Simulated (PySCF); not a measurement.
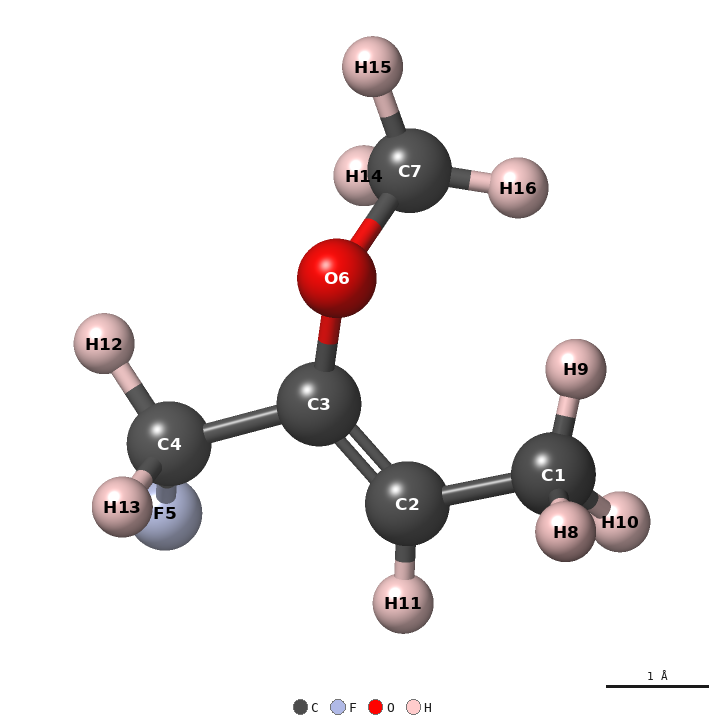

Numbered structure. Geometry: a frame of a GFN2-xTB molecular-dynamics simulation, not a minimum.

### Describe the coordination of atom 1.

C1 has 4 neighbours (C2 at 1.55, H8 at 1.02, H9 at 1.06, H10 at 1.10 Å); the arrangement is tetrahedral.

### What is the geometry at C4?

C4 has 4 neighbours (C3 at 1.60, F5 at 1.36, H12 at 1.18, H13 at 1.17 Å); the arrangement is tetrahedral.

### How are the neighbours of atom 3 arranged?

C3 has 3 neighbours (C2 at 1.31, C4 at 1.60, O6 at 1.39 Å); the arrangement is trigonal planar.

### Describe the coordination of atom 7.

C7 has 4 neighbours (O6 at 1.49, H14 at 1.09, H15 at 1.13, H16 at 1.08 Å); the arrangement is tetrahedral.

### What is the dihedral angle O6–C3–C4–F5?

142° in size, that is anticlinal.

Timing: the PBE0/pcSseg-1 NMR shielding run behind this (16 atoms in its input) needed 46 s on one thread (processor not recorded).
